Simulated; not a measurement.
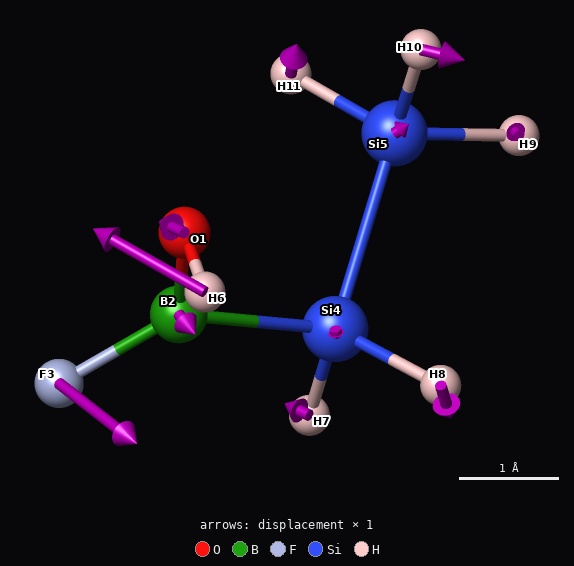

This is a relaxation of BSi2H6OF. The starting structure is drawn; purple arrows show the displacements, at their true length. The two geometries are superimposed by the best rigid fit.

The picture is a ball-and-stick view, seen from a free direction.

The run was meant to prepare an end point of a later path (torsion) calculation, from a guessed geometry; whether the relaxed structure still is that end point isn't judged here.

These are results of RHF/def2-SVP, not measurements. Settings: no spin polarisation; force threshold 0.015 eV/Å; at most 40 steps.

Question: Describe the change and its energy.

Answer: The largest move after the best rigid fit is that of F3, 1.42 Å. By element the largest moves are F 1.42 Å, H 1.40 Å, O 0.47 Å, B 0.34 Å, Si 0.18 Å. Some distances before and after: Si4–Si5 2.185 → 2.370 Å, B2–F3 1.454 → 1.329 Å, O1–B2 1.421 → 1.339 Å, B2–Si4 1.978 → 2.052 Å. Among the angles between lasting bonds that change: B2–O1–H6 106.3° → 114.8°, O1–B2–F3 121.3° → 117.9°, B2–Si4–H8 106.1° → 109.4°. Among other motions, groups turn about O1–B2 by about 85°, B2–Si4 by about 55°. Over 32 accepted moves (34 points after the start) the energy falls by 31.7 kcal/mol. The largest force component goes from 3.6 to 0.0052 eV/Å. The line search rejected the trial steps at points 6, 30 of the run, counted from 0. The forces were under the threshold at step 13 (counted from 0), but the run went on from there. Cost: 43 s on 2 threads of Arm Neoverse V2 (shared host), peak memory 0.21 GiB.
